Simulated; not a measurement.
## TiTe2 monolayer (2H): heat capacity C_V against temperature, fitted and tested on a withheld row

System: TiTe2 monolayer (2H), 1 Ti and 2 Te in the cell. Cell as run: a = 3.748, b = 3.748, c = 31.000 Å, angles 90.0, 90.0, 120.0°, 3 atoms. From the study “TiTe2 monolayer (2H): from the cell to its phonons”.

Method: DFT PBE, scalar-relativistic, plane waves, PAW. Settings shared by all rows: cutoff 420 eV, 12×12×1 k-mesh, 3×3×1 q-mesh, Gaussian occupations, smearing width 0.01 eV. Values taken over the cell's volume include its vacuum. The program's warnings: phonon interpolation lacks dipole term, symmetry narrowed by fft grid and vibrations at or below zero. Without the field, the optical modes at Γ span 57 to 256 cm⁻¹. In a sheet or slab the interpolated bending branch near Γ is rough, since the rotational sum rule isn't imposed. Spin-orbit coupling is left out, which can matter for the heavy elements here. The starting cell was built on a prototype and not taken from a measurement. These are harmonic frequencies at zero temperature: anharmonic shifts, linewidths and thermal expansion are left out.

Harmonic thermodynamic functions per atom, from the density of states. Interpolated from a 3×3×1 q mesh.

Computed values, one withheld:

```csv
temperature (K),heat capacity C_V (J/mol-atom/K)
0,0.00
100,18.61
200,22.87
300,23.94
400,24.34
500,24.54
600,24.64
700,24.71
800,24.75
900,24.78
1000,?
```

**Question.** Choose a law, fit it, and give the withheld heat capacity C_V (temperature = 1000 K).

**Law.** At high temperature the harmonic heat capacity approaches 3R as C_V = 3R (1 − Θ²/20T² + b/T⁴), a parabola in 1/T², with Θ the second-moment Debye temperature. Only rows above 0.85 × 3R are used. In symbols, C_V = c0 + c1 w + c2 w², w = 10⁴/T², with heat capacity C_V in J/mol-atom/K.

**Fit.** Least squares on 8 rows gives c0 = 24.8892, c1 = -8.9458 and c2 = 3.4789.

| temperature (K) | w | computed | fit | computed − fit |
| --- | --- | --- | --- | --- |
| 200 | 0.25 | 22.87 | 22.870 | 0.000 |
| 300 | 0.11111 | 23.94 | 23.938 | 0.002 |
| 400 | 0.0625 | 24.34 | 24.344 | -0.004 |
| 500 | 0.04 | 24.54 | 24.537 | 0.003 |
| 600 | 0.027778 | 24.64 | 24.643 | -0.003 |
| 700 | 0.020408 | 24.71 | 24.708 | 0.002 |
| 800 | 0.015625 | 24.75 | 24.750 | 0.000 |
| 900 | 0.012346 | 24.78 | 24.779 | 0.001 |

The intercept, 24.89, stands against 3R = 24.94 J/(mol K). From the linear term, Θ = √(−20 × 10⁴ c1 / c0) = 268 K.

**Prediction.** At temperature = 1000 K, w = 0.01, so the law predicts 24.800 J/mol-atom/K. The computed value is 24.80 J/mol-atom/K, within one unit of its last digit of the prediction. The row lies beyond the fitted rows, so this is an extrapolation. The miss is of the size of the rounding of the printed values.

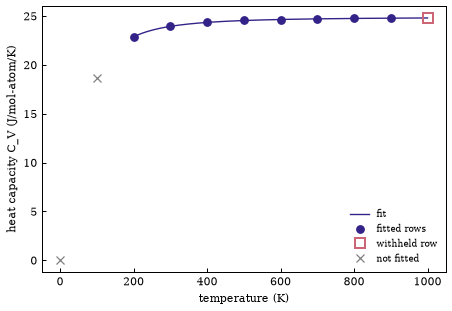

The rows, the fitted law and the withheld row.

Cost of the run (DFPT phonons, PBE, TiTe2, 3 atoms, k-mesh 12×12×1, cutoff 420 eV, q-mesh 3×3×1): 3.4 min of wall time on 8 threads of AMD EPYC 7R43 (Zen 3), shared host.

[Logs are printed without paths, hosts, clocks, repeated set-up lines and the standing remarks that a program may print on its own settings, such as how far it seeks lower states.]

[Hosts, paths, dates, database ids (printed as entryN), source tags and the programs' standing remarks are cut or masked in the printed files.]
